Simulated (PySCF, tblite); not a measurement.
# C6H10FGeN: geometry, infrared bands and NMR shifts

What infrared bands and NMR shifts should C6H10FGeN (`C[NH][Ge@@H]1[CH]=CC(CF)=[CH]1`) show?

Programs: tblite 0.8.0 and PySCF 2.14.0, with density-fitted response routines of our own. Each step states its level of theory. These are calculated values for one molecule in the gas phase, unless marked as measured. Atoms count from 0, in the outputs and in this text.

### Step 1. Starting geometry

19 atoms, charge 0, multiplicity 1; geometry from: force field or distance geometry start.

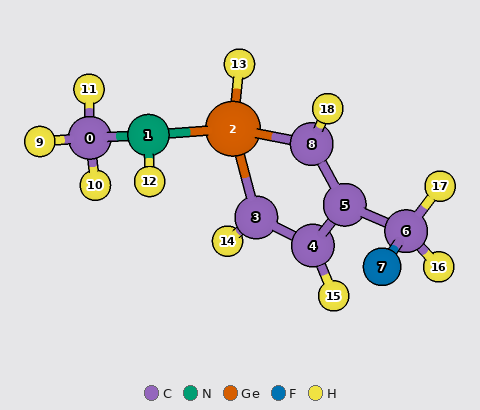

The starting geometry (carbon purple, nitrogen teal, germanium orange, fluorine blue, hydrogen yellow), atoms numbered; sticks join atoms by distance.

### Step 2. Relaxing the molecule with GFN2-xTB

What the job is given:

```
{"job": {"kind": "relax", "xc": "GFN2-xTB", "basis": "xTB"}, "charge": 0, "multiplicity": 1}
C      3.297600    -0.050200    -0.207300
N      2.139900     0.664000     0.349800
Ge     0.769700    -0.569300     0.650400
C     -0.038900    -1.100600    -0.999100
C     -1.280100    -0.649500    -1.093800
C     -1.764800     0.150700     0.039900
C     -3.110300     0.797900     0.051700
F     -3.009200     2.084900    -0.439600
C     -0.871300     0.320600     1.025500
H      4.107900     0.673600    -0.385400
H      3.017000    -0.530300    -1.174400
H      3.653100    -0.818800     0.508900
H      1.798600     1.341400    -0.347400
H      1.120400    -1.721000     1.614800
H      0.447600    -1.694700    -1.747900
H     -1.891200    -0.845500    -1.960900
H     -3.816300     0.215300    -0.569100
H     -3.514900     0.826800     1.090200
H     -1.064500     0.914000     1.920100
```

On the command line:

```sh
OMP_NUM_THREADS=1 python probes_run.py task.json out
```

The driver reads the jobs from task.json and runs them one after another.

What it wrote:

```text
step      E/eV     max force
  0    -746.54262    1.426
  1    -746.62270    0.715
  2    -746.67911    0.803
  3    -746.71939    0.489
  4    -746.74763    0.386
  5    -746.76845    0.331
  6    -746.78427    0.263
  7    -746.79914    0.281
  8    -746.81332    0.255
  9    -746.82552    0.232
 10    -746.83487    0.200
 11    -746.84301    0.179
 12    -746.85056    0.192
 13    -746.85617    0.162
 14    -746.85975    0.134
 15    -746.86251    0.139
 16    -746.86524    0.155
 17    -746.86803    0.147
 18    -746.87042    0.129
 19    -746.87214    0.077
 20    -746.87343    0.085
 21    -746.87460    0.083
 22    -746.87577    0.100
 23    -746.87684    0.070
 24    -746.87780    0.066
 25    -746.87892    0.080
 26    -746.88053    0.126
 27    -746.88270    0.143
 28    -746.88486    0.099
 29    -746.88648    0.092
 30    -746.88775    0.098
 31    -746.88918    0.133
 32    -746.89106    0.130
 33    -746.89306    0.130
 34    -746.89477    0.106
 35    -746.89631    0.106
 36    -746.89813    0.140
 37    -746.90057    0.174
 38    -746.90323    0.165
 39    -746.90524    0.112
 40    -746.90665    0.100
 41    -746.90790    0.081
 42    -746.90875    0.109
 43    -746.90993    0.088
 44    -746.91076    0.062
 45    -746.91141    0.054
 46    -746.91174    0.040
 47    -746.91214    0.047
 48    -746.91248    0.052
 49    -746.91285    0.046
 50    -746.91323    0.054
 51    -746.91365    0.041
 52    -746.91406    0.055
 53    -746.91447    0.061
 54    -746.91482    0.041
 55    -746.91511    0.034
 56    -746.91535    0.031
 57    -746.91556    0.037
 58    -746.91575    0.033
 59    -746.91591    0.030
 60    -746.91606    0.025
 61    -746.91623    0.034
 62    -746.91638    0.034
 63    -746.91652    0.037
 64    -746.91665    0.033
 65    -746.91683    0.048
 66    -746.91706    0.054
 67    -746.91732    0.039
 68    -746.91751    0.037
 69    -746.91764    0.026
 70    -746.91775    0.025
 71    -746.91786    0.024
 72    -746.91797    0.030
 73    -746.91810    0.034
 74    -746.91826    0.043
 75    -746.91845    0.038
 76    -746.91862    0.027
 77    -746.91878    0.026
 78    -746.91896    0.041
 79    -746.91923    0.059
 80    -746.91960    0.058
 81    -746.91997    0.039
 82    -746.92027    0.042
 83    -746.92059    0.068
 84    -746.92098    0.085
 85    -746.92165    0.077
 86    -746.92220    0.055
 87    -746.92270    0.054
 88    -746.92348    0.061
 89    -746.92455    0.097
 90    -746.92275    0.318
 91    -746.92603    0.067
 92    -746.92660    0.062
 93    -746.92699    0.176
 94    -746.92793    0.066
 95    -746.92842    0.063
 96    -746.92820    0.318
 97    -746.93095    0.055
 98    -746.93168    0.048
 99    -746.93087    0.261
100    -746.93269    0.056
101    -746.93307    0.057
102    -746.93391    0.127
103    -746.93448    0.056
104    -746.93514    0.034
105    -746.93555    0.041
106    -746.93586    0.036
107    -746.93614    0.038
108    -746.93654    0.043
109    -746.93695    0.051
110    -746.93746    0.060
111    -746.93804    0.065
112    -746.93871    0.065
113    -746.93939    0.048
114    -746.93992    0.043
115    -746.94019    0.044
116    -746.93993    0.104
117    -746.94046    0.020
118    -746.94053    0.019
119    -746.94064    0.021
120    -746.94068    0.018
121    -746.94078    0.019
122    -746.94089    0.019
123    -746.94102    0.024
124    -746.94111    0.024
125    -746.94118    0.021
126    -746.94125    0.019
127    -746.94133    0.015
128    -746.94140    0.017
129    -746.94148    0.017
130    -746.94154    0.019
131    -746.94160    0.021
132    -746.94166    0.030
133    -746.94173    0.018
134    -746.94178    0.024
135    -746.94183    0.015
136    -746.94188    0.015
137    -746.94193    0.018
138    -746.94200    0.016
139    -746.94207    0.018
140    -746.94214    0.018
141    -746.94221    0.025
142    -746.94229    0.027
143    -746.94239    0.021
144    -746.94248    0.020
145    -746.94257    0.023
146    -746.94267    0.026
147    -746.94280    0.026
148    -746.94294    0.031
149    -746.94306    0.026
150    -746.94313    0.016
151    -746.94318    0.013
152    -746.94320    0.009
```

Step by step: (not every step is listed)

```csv
step,energy from step 0 (eV),largest force (eV/Å)
0,0.0000,1.4260
1,-0.0801,0.7155
2,-0.1365,0.8033
3,-0.1768,0.4889
4,-0.2050,0.3862
5,-0.2258,0.3314
6,-0.2416,0.2625
7,-0.2565,0.2810
8,-0.2707,0.2548
21,-0.3320,0.0829
34,-0.3521,0.1059
47,-0.3695,0.0471
60,-0.3734,0.0254
73,-0.3755,0.0337
86,-0.3796,0.0548
99,-0.3882,0.2614
112,-0.3961,0.0652
125,-0.3986,0.0212
138,-0.3994,0.0157
147,-0.4002,0.0261
148,-0.4003,0.0308
149,-0.4004,0.0262
150,-0.4005,0.0162
151,-0.4006,0.0134
152,-0.4006,0.0092
```

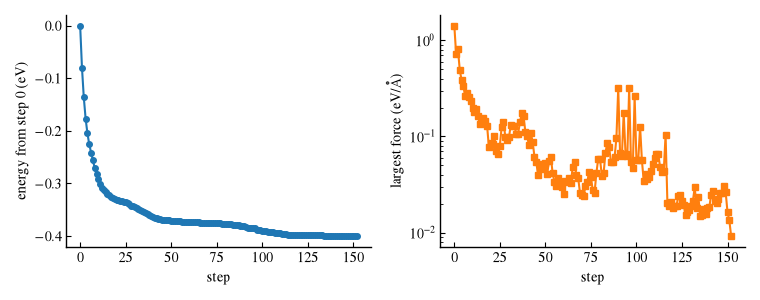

Energy and force, step by step.

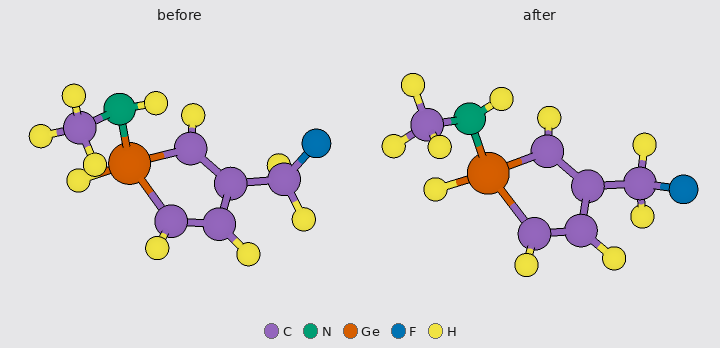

The geometry before (left) and after (right).

Distances of close pairs at the start and the end, largest changes first:

```csv
bond,before (Å),after (Å),change (Å)
Ge2–C3,1.912,1.977,+0.064
Ge2–C8,1.904,1.958,+0.053
N1–Ge2,1.868,1.825,-0.043
Ge2–H13,1.543,1.511,-0.032
C6–H17,1.115,1.094,-0.021
C0–H10,1.116,1.095,-0.020
C0–H11,1.109,1.089,-0.020
N1–H12,1.030,1.012,-0.018
```

The next job starts from the end point, and lists it.

### Step 3. Vibrational analysis with GFN2-xTB

What the job is given:

```
{"job": {"kind": "ir", "xc": "GFN2-xTB", "basis": "xTB"}, "charge": 0, "multiplicity": 1}
C      3.520579    -0.002209    -0.066456
N      2.209216     0.484869     0.324293
Ge     0.757177    -0.616285     0.424498
C     -0.246681    -1.173807    -1.184604
C     -1.462860    -0.630651    -1.124004
C     -1.788963     0.201777     0.039248
C     -3.168293     0.784920     0.118320
F     -3.529091     1.377976    -1.071477
C     -0.839879     0.378371     0.964894
H      4.285806     0.697876     0.274444
H      3.632220    -0.138148    -1.147415
H      3.689976    -0.962597     0.418958
H      2.017461     1.377542    -0.111919
H      1.222399    -1.746283     1.312458
H      0.067722    -1.790686    -2.008910
H     -2.222660    -0.758104    -1.882738
H     -3.911315    -0.001607     0.305883
H     -3.239157     1.554451     0.893220
H     -1.003462     0.971844     1.847912
```

What it wrote:

```text
mode    cm-1     km/mol
  1      35.2      2.91
  2      54.9      3.50
  3      71.6      1.89
  4     122.0      3.17
  5     146.6      4.44
  6     194.8      3.61
  7     231.8      2.72
  8     261.5      5.71
  9     296.8      8.35
 10     332.5     29.20
 11     397.7      3.11
 12     472.1     32.19
 13     504.1    122.29
 14     561.7     52.64
 15     579.4      8.62
 16     626.9     43.94
 17     679.6      6.17
 18     698.8     90.05
 19     705.5     59.17
 20     763.6     70.68
 21     777.6      7.25
 22     875.4      5.41
 23     909.7      0.19
 24     960.6      4.13
 25    1021.6     67.42
 26    1050.2     36.27
 27    1089.4     23.62
 28    1091.5     35.63
 29    1106.0      2.35
 30    1114.3     29.60
 31    1195.2      7.09
 32    1225.3      0.15
 33    1301.3      8.68
 34    1312.6      6.53
 35    1321.6     26.78
 36    1417.9      4.27
 37    1433.2      0.68
 38    1485.2      5.42
 39    1498.5      3.03
 40    1566.7      2.54
 41    1636.9      5.23
 42    1919.2    417.64
 43    2907.5     29.60
 44    2909.9     60.21
 45    2955.1     30.17
 46    2972.8     62.21
 47    3004.9     27.24
 48    3058.6     29.33
 49    3092.2      1.97
 50    3095.5     70.32
 51    3390.7      9.26
```

Which atoms move in the most intense modes:

| cm⁻¹ | km/mol | atoms |
| --- | --- | --- |
| 504 | 122.3 | N1 40 %, H12 25 % |
| 699 | 90.0 | H13 36 %, H12 13 %, C8 13 %, N1 11 % |
| 764 | 70.7 | H14 37 %, H15 12 %, C5 10 % |
| 1022 | 67.4 | C6 48 %, F7 32 % |
| 1919 | 417.6 | H13 99 % |
| 2910 | 60.2 | H10 90 % |
| 2973 | 62.2 | H9 91 % |
| 3096 | 70.3 | H18 50 %, H14 40 % |

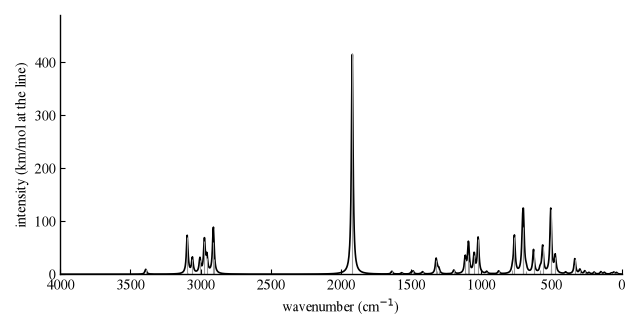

The infrared spectrum from these modes, unscaled. Lines are broadened to a width of 14 cm⁻¹ (Lorentzian).

### Step 4. Shielding tensors: PBE0/pcSseg-1

Same as in step 3 but for these lines:

```diff
@@ -1,2 +1,2 @@
-{"job": {"kind": "ir", "xc": "GFN2-xTB", "basis": "xTB"}, "charge": 0, "multiplicity": 1}
+{"job": {"kind": "nmr", "xc": "PBE0", "basis": "pcSseg-1"}, "charge": 0, "multiplicity": 1}
 C      3.520579    -0.002209    -0.066456
```

Level: GIAO PBE0/pcSseg-1 NMR shielding, non-relativistic, gas phase.

What it wrote:

```text
coarse grid: 73640 points
cycle   1  E = -2465.1216345423  dE =  4.988e-01  |g| = 1.045e+00  |ddm| = 4.170e+00
cycle   2  E = -2465.0526099090  dE =  6.902e-02  |g| = 1.196e+00  |ddm| = 1.399e+00
cycle   3  E = -2465.2374481502  dE = -1.848e-01  |g| = 1.441e-01  |ddm| = 8.886e-01
cycle   4  E = -2465.2403922144  dE = -2.944e-03  |g| = 7.281e-02  |ddm| = 1.599e-01
cycle   5  E = -2465.2414482873  dE = -1.056e-03  |g| = 1.313e-02  |ddm| = 7.392e-02
cycle   6  E = -2465.2414839431  dE = -3.566e-05  |g| = 5.960e-03  |ddm| = 1.732e-02
cycle   7  E = -2465.2414919633  dE = -8.020e-06  |g| = 1.055e-03  |ddm| = 5.703e-03
final grid: 156608 points
cycle   8  E = -2465.2415029996  dE =  2.520e-07  |g| = 1.538e-03  |ddm| = 2.877e-03
cycle   9  E = -2465.2415018900  dE =  1.110e-06  |g| = 2.624e-03  |ddm| = 3.439e-03
cycle  10  E = -2465.2415035597  dE = -1.670e-06  |g| = 2.256e-04  |ddm| = 2.259e-03
cycle  11  E = -2465.2415035723  dE = -1.265e-08  |g| = 4.795e-05  |ddm| = 2.506e-04
cycle  12  E = -2465.2415035728  dE = -4.857e-10  |g| = 8.752e-06  |ddm| = 4.489e-05
converged SCF energy = -2465.2415035728

GIAO shielding tensors (ppm)
atom      isotropic    diamagn.    paramagn.     s11        s22        s33       span
  0 C      151.233     240.269     -89.036    127.004    140.279    186.417     59.413
  1 N      246.320     326.801     -80.481    215.469    235.344    288.147     72.677
  2 Ge    1338.219    2755.778   -1417.558   1208.847   1374.510   1431.300    222.453
  3 C       47.212     262.031    -214.819    -62.400     33.145    170.890    233.290
  4 C       36.428     254.073    -217.644    -84.525     47.648    146.162    230.687
  5 C       24.480     263.902    -239.423    -94.818     32.909    135.349    230.167
  6 C       99.500     236.706    -137.206     69.445     83.868    145.186     75.742
  7 F      421.980     472.142     -50.162    399.199    401.841    464.900     65.702
  8 C       58.263     258.597    -200.334    -38.493     50.283    163.000    201.493
  9 H       28.527      25.892       2.635     23.023     26.119     36.439     13.416
 10 H       28.677      27.594       1.084     22.923     26.815     36.294     13.371
 11 H       28.973      27.628       1.345     24.838     26.940     35.140     10.303
 12 H       31.746      36.147      -4.401     21.309     31.398     42.531     21.222
 13 H       26.517      29.828      -3.311     20.174     21.586     37.792     17.618
 14 H       25.187      32.706      -7.520     23.307     24.994     27.258      3.951
 15 H       24.361      32.007      -7.646     21.948     22.708     28.427      6.479
 16 H       26.377      26.394      -0.017     22.750     26.860     29.521      6.771
 17 H       26.354      27.573      -1.219     21.957     27.288     29.817      7.859
 18 H       25.865      34.692      -8.826     24.403     25.088     28.105      3.702
```

It took 2.4 min on 1 thread of Intel Xeon at 2.50GHz, shared host; peak memory 1.1 GiB.

Shifts follow as δ = σ(reference) − σ, with reference shieldings (ppm) from runs at the same level and on the same kind of geometry: ¹H TMS 31.72, ¹³C TMS 186.9, ¹⁹F CFCl3 170.9, ¹⁵N NH3 267.7, ⁷³Ge GeMe4 1331. The references are single molecules in the gas phase, so shifts against H2O, NH3, PH3, H3PO4 or CFCl3 are not on the usual liquid scales and can be off by tens of ppm. Atoms listed in one row are averaged.

| atoms | environment | σ (ppm) | δ (ppm) |
| --- | --- | --- | --- |
| C5 | fully substituted alkene carbon | 24.5 | 162.4 |
| C4 | alkene CH | 36.4 | 150.5 |
| C3 | alkene CH | 47.2 | 139.7 |
| C8 | alkene CH | 58.3 | 128.7 |
| C6 | allylic sp3 CH2 bonded to F | 99.5 | 87.4 |
| C0 | methyl carbon bonded to N | 151.2 | 35.7 |
| H15 | hydrogen on an alkene CH | 24.36 | 7.36 |
| H14 | hydrogen on an alkene CH | 25.19 | 6.53 |
| H18 | hydrogen on an alkene CH | 25.87 | 5.85 |
| H17 | hydrogen on an allylic sp3 CH2 bonded to F | 26.35 | 5.36 |
| H16 | hydrogen on an allylic sp3 CH2 bonded to F | 26.38 | 5.34 |
| H13 | hydrogen on a germanium bonded to 2 C, N, in a 5-membered ring | 26.52 | 5.20 |
| H9, H10, H11 | hydrogen on a methyl carbon bonded to N | 28.73 | 2.99 |
| H12 | hydrogen on a nitrogen bonded to C, Ge | 31.75 | -0.03 |
| N1 | nitrogen bonded to C, Ge, H | 246.3 | 21.4 |
| Ge2 | germanium bonded to 2 C, N, H, in a 5-membered ring | 1338 | -7 |
| F7 | fluorine on an sp3 carbon | 422.0 | -251.0 |

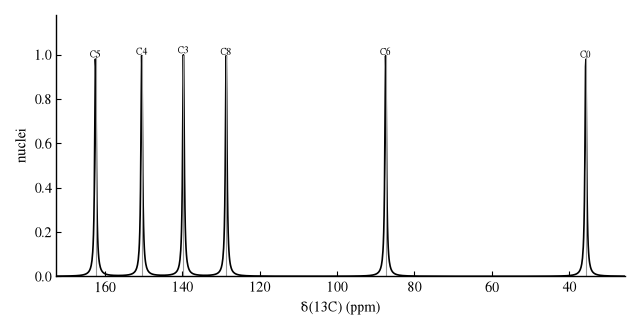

¹³C lines at the computed shifts, without couplings. Lines are broadened to a width of 0.51 ppm (Lorentzian).

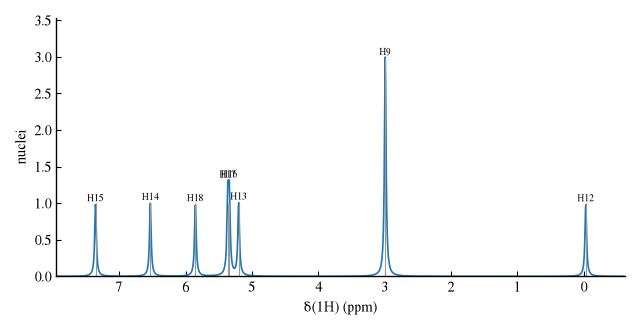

¹H lines at the computed shifts, without couplings. Lines are broadened to a width of 0.03 ppm (Lorentzian).

Charges from the same density, by scheme (e):

```csv
atoms,Mulliken,IAO,Hirshfeld,ESP fit
C0,-0.09,-0.30,-0.07,-0.17
N1,-0.74,-0.62,-0.25,-0.69
Ge2,0.99,0.88,0.40,0.77
C3,-0.41,-0.42,-0.15,-0.47
C4,0.01,-0.14,-0.06,-0.17
C5,-0.33,0.00,-0.01,0.32
C6,0.32,0.04,0.02,0.04
F7,-0.34,-0.33,-0.12,-0.24
C8,-0.38,-0.42,-0.15,-0.71
```

IAO charges:

C0 -0.30; N1 -0.62; Ge2 0.88; C3 -0.42; C4 -0.14; C5 0.00; C6 0.04; F7 -0.33; C8 -0.42; H9 0.14; H10 0.12; H11 0.14; H12 0.25; H13 -0.10; H14 0.16; H15 0.15; H16 0.15; H17 0.15; H18 0.15

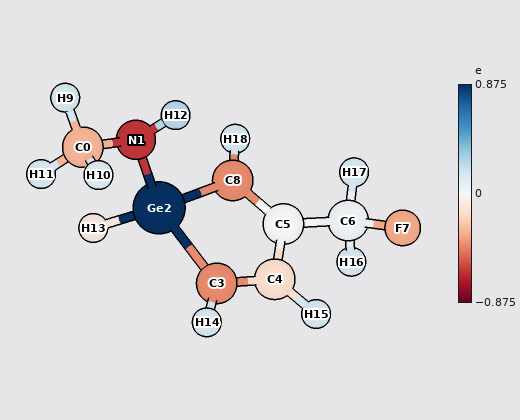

IAO charges, as colours on the atoms.

Mayer bond orders: C0–N1 0.97, N1–Ge2 0.94, Ge2–C3 0.82, C3–C4 1.80, C4–C5 1.03, C5–C6 1.04, C6–F7 0.90, C5–C8 1.74, C8–Ge2 0.87.

Ring of atoms Ge2, C3, C4, C5, C8: NICS(0) 1.1, NICS(1) -1.6, NICS(1)zz 2.9 ppm (means of both faces).

### Step 5. What came out

```
                                                              quantity                                                value
                             strongest single infrared mode (GFN2-xTB)                                1919 cm⁻¹, 418 km/mol
                                          zero-point energy (GFN2-xTB)                                        89.3 kcal/mol
                                ¹³C shifts against TMS (PBE0/pcSseg-1)           162.4, 150.5, 139.7, 128.7, 87.4, 35.7 ppm
¹H shifts against TMS (PBE0/pcSseg-1, means over atoms taken as alike)  7.36, 6.53, 5.85, 5.36, 5.34, 5.20, 2.99, -0.03 ppm
                                ¹⁵N shifts against NH3 (PBE0/pcSseg-1)                                             21.4 ppm
                             ⁷³Ge shifts against GeMe4 (PBE0/pcSseg-1)                                               -7 ppm
                              ¹⁹F shifts against CFCl3 (PBE0/pcSseg-1)                                           -251.0 ppm
```

In words: The optimisation took 152 steps and gained 0.401 eV; among the close pairs (by a distance rule), Ge2–C3 changed most, from 1.912 to 1.977 Å. No mode is imaginary among the 51: a minimum at this level. The strongest single mode, at 1919 cm⁻¹, moves mainly H13. Unscaled tight-binding wavenumbers are off by several per cent, some by more. Its intensities can rank the bands wrongly. Spin-orbit coupling is left out, which matters for shieldings and couplings at and beside the heavy atoms.
